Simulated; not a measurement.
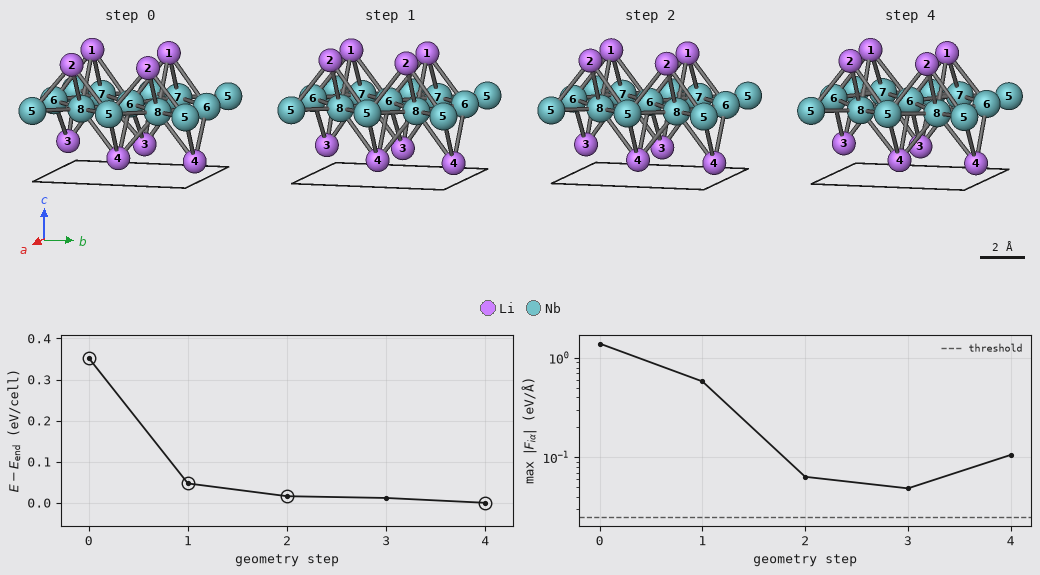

Frames of a relaxation of a free-standing layer of LiNb (a generated structure, set up in P1) (coarse preliminary run), marked on the history of the run. A ball-and-stick model of the 1 × 2 repeat of the cell, outlined in the plane, without the vacuum, seen slightly off an axis.

All numbers below come from DFT PBE, scalar-relativistic, plane waves, PAW.

Input file:
```yaml
crystal:
  lattice:
    - [7.3650988093, 0.0904510643, 0.0]
    - [0.0452255322, 3.691671204, 0.0]
    - [0.0, 0.0, 32.7764727805]
  atoms:
    - { symbol: Li, position: [0.5062540405, 0.5031969806, 0.3480147208] }
    - { symbol: Li, position: [-0.0056372085, 0.5061055021, 0.341331746] }
    - { symbol: Li, position: [0.2442092332, 0.0384515369, 0.2080004333] }
    - { symbol: Li, position: [0.7587901777, -0.0160611537, 0.2034831863] }
    - { symbol: Nb, position: [0.0042620612, -0.001368684, 0.273623091] }
    - { symbol: Nb, position: [0.5102809092, 0.0013409656, 0.273975317] }
    - { symbol: Nb, position: [0.2395580833, 0.4780283653, 0.2771007907] }
    - { symbol: Nb, position: [0.7422827034, 0.4903064871, 0.2711683421] }
  periodic: [true, true, false]
basis:
  ecutwfc: 420
kpoints:
  mp_grid: { grid: [4, 6, 1] }
hamiltonian:
  xc: pbe
scf:
  occupations: { method: gaussian, width: 0.2 }
  lower_state_search: "off"
output:
  forces: true
  stress: true
  eigenvalues: true
relax:
  adjacent_minimum: "off"
  f_tol: 0.025
  max_steps: 60
  cell: { stress_2d_tol: 0.08 }
```

Launched with:
```bash
dft run input.yaml --threads 1 --pin off --max-ram 2048MiB --backend cpu --events-out ev --progress --plain --runs-dir out
```

Describe the path.

Answer. The run was cut off at its time limit before the relaxation converged, so the last structure is only a point on the way. Over 4 geometry steps the energy falls by 0.352 eV per cell of the calculation. Largest force component: 1.4 eV/Å at the start, 0.11 eV/Å at the end. Li3 moves most relative to the cell and the layer's centre: 0.23 Å at 65° to the normal (−c side). Largest moves by element: Li 0.23 Å, Nb 0.14 Å. In the plane the drawn cell goes a 7.366 → 7.266 Å (−1.4 %), b 7.384 → 7.367 Å (−0.2 %). Some distances before and after: Li3–Nb7 2.786 → 3.075 Å, Nb6–Nb7 2.812 → 2.587 Å, Li2–Nb7 2.774 → 2.945 Å, Li3–Nb5 2.790 → 2.936 Å. Bond angles that change, for instance: Nb5–Li3–Nb6 81.5° → 76.7°, Nb7–Li3–Nb7 78.0° → 73.8°, Nb5–Li2–Nb5 79.5° → 75.5°. From step 0 to 1: Li atoms move most (0.20 Å), energy −0.305 eV per cell of the calculation. From step 1 to 2: Li3 moves most (0.05 Å), energy −31.1 meV per cell of the calculation. From step 2 to 4: Li3 moves most (0.12 Å), energy −16.1 meV per cell of the calculation.

```
step  E − E(0), meV/atom  largest force component, eV/Å
   0                0.00                         1.3920
   1              -38.14                         0.5797
   2              -42.03                         0.0638
   3              -42.56                         0.0488
   4              -44.04                         0.1058
```

The PBE cell relaxation behind this (8 atoms in its input) was stopped at its time limit after 5.2 min of wall time on one thread of Arm Neoverse V1, with a peak memory of 0.9 GiB. The host was shared, so the time is rough. The program was a development build.
